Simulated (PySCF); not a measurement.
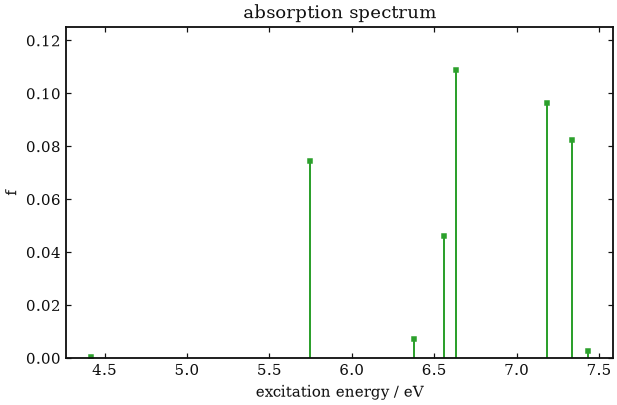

Computed absorption of C₃H₁₁GeNSi, SMILES CC/C=[N]/[GeH2][SiH3], singlet. Vertical TDDFT excitations, CAM-B3LYP/def2-SVPD, PySCF, at a GFN2-xTB geometry (no frequency check), gas phase. The lowest 8 singlet states are shown.

> Where is the lowest singlet, and is it bright?

S1 lies at 4.42 eV (281 nm) with f = 0.000, mainly HOMO → LUMO (70 %); it is dark or nearly so.

> Which of the computed transitions is the brightest, and what character does the calculation give it?

S5 at 6.63 eV (187 nm), f = 0.109, mainly HOMO → LUMO+3 (79 %).

> List the transitions behind the spectrum.

| state | E (eV) | λ (nm) | f | main character |
| --- | --- | --- | --- | --- |
| S1 | 4.42 | 281 | 0.000 | HOMO → LUMO (70 %) |
| S2 | 5.74 | 216 | 0.074 | HOMO → LUMO+1 (77 %) |
| S3 | 6.38 | 194 | 0.007 | HOMO → LUMO+4 (80 %) |
| S4 | 6.56 | 189 | 0.046 | HOMO → LUMO+2 (86 %) |
| S5 | 6.63 | 187 | 0.109 | HOMO → LUMO+3 (79 %) |
| S6 | 7.18 | 173 | 0.096 | HOMO → LUMO+6 (81 %) |
| S7 | 7.33 | 169 | 0.082 | HOMO → LUMO+5 (56 %) |
| S8 | 7.44 | 167 | 0.003 | HOMO−1 → LUMO+1 (65 %) |

Note: the tight-binding geometry is rougher than a DFT one and adds to the error; one conformer of a flexible molecule; core orbitals are frozen in the response.

Run time: the TDDFT CAM-B3LYP/def2-SVPD run behind this (17 atoms in its input) took 1.7 min of wall time on one thread of Intel Xeon at 2.7 GHz, with a peak memory of 1.2 GiB. The host was shared, so the time is rough.
